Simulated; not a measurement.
# Layer-resolved density of states of 1T-MnI₂ monolayer

The density of states of 1T-MnI₂ monolayer, projected onto the atoms of each layer (PBE-D3(BJ), 12 × 12 k-points in the plane). Symbols along the top name the layers, the dashed line is the valence edge. The brightest or darkest 1 % of values share one colour.

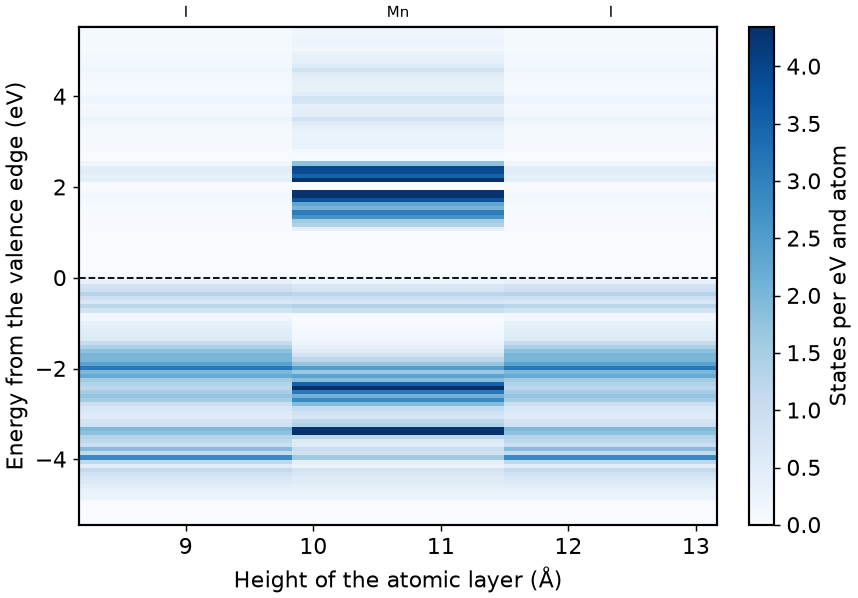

On this mesh of k-points the gap is 1.01 eV, and no layer has states in it. In the top 1 eV of the valence band the I layers at 9.0 and 12.3 Å have the most states per atom (0.66 per eV), in the lowest 1 eV of the conduction band the Mn layer at 10.7 Å (2.59). Spin–orbit coupling is left out. Whether such a sheet can be made isn't tested here.

Values given without a source come from calculations.

Cost of the run (SCF, bands and DOS, PBE-D3(BJ), spin-polarised, MnI2, 3 atoms, k-mesh 12×12×1, cutoff 420 eV): 79 s of wall time on 2 threads of Intel Xeon at 2.50GHz (Skylake/Cascade Lake), shared host.
